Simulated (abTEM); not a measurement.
# Atom columns of BiRh along [210]: a STEM simulation

BiRh in the hexagonal space group P6₃/mmc, with a = 3.473 Å and c = 8.118 Å. Multislice simulation (abTEM) with 300 keV electrons focused to a probe of 21 mrad half-angle, through 48 Å of crystal along [210], averaged over 2 snapshots of vibrating atoms. The potential is that of free atoms plus the change by bonding from a density by PBE in GPAW (a 450 eV cutoff and 8 × 8 × 3 k-points). The annular bright-field detector collects from 10 to 21 mrad. Columns that are equal by symmetry are averaged. Symbols in the lower left quarter mark the atom columns.

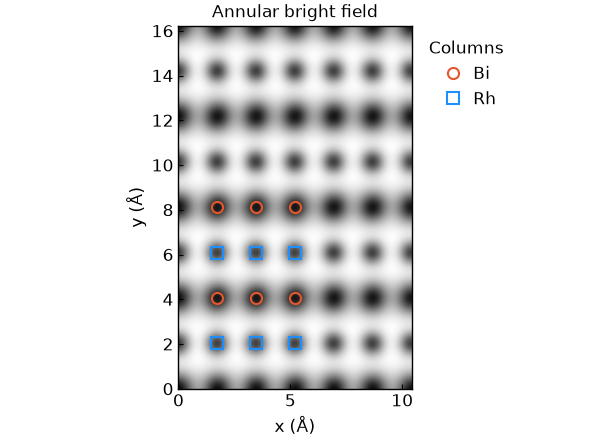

In the annular bright field atoms are dark: the Bi column lies about 31 % under the open gap and Rh about 28 %.

Measured cost: 4.5 min on 1 thread of Arm Neoverse N1, shared host (abTEM, STEM image, BiRh).
